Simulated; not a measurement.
# Work function of Pb(331)

A slab of Pb(331) between vacuum on both sides (PBEsol, 18 × 8 k-points in the plane). The curve is the electrostatic potential energy of an electron, averaged over planes parallel to the surface; zero is the Fermi level.

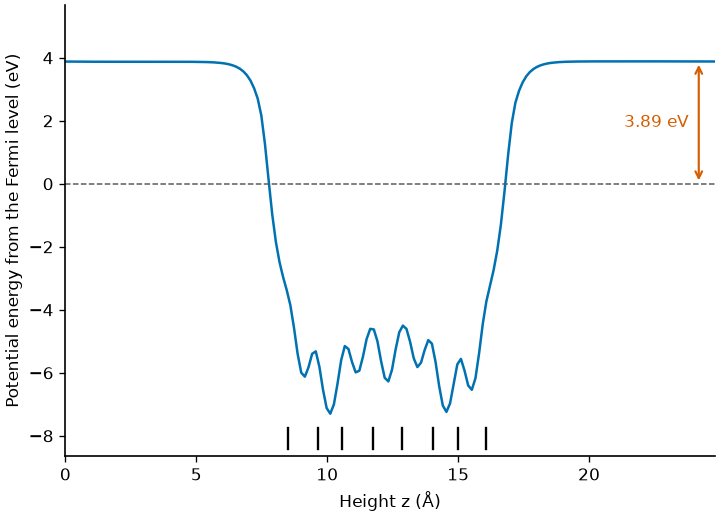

Away from the slab the potential is flat, and its height above the Fermi level is the work function: 3.89 eV on the upper face and 3.87 eV on the lower one. The ticks at the foot mark the eight atomic layers, 7.6 Å from the first to the last. Near the atoms the curve depends on how their cores are smoothed; only its flat parts count here.

Values given without a source come from calculations.

The run (SCF and DOS, PBEsol, Pb, 8 atoms, k-mesh 18×8×1, cutoff 420 eV) took 2.9 min on 4 threads of Arm Neoverse V1, shared host.
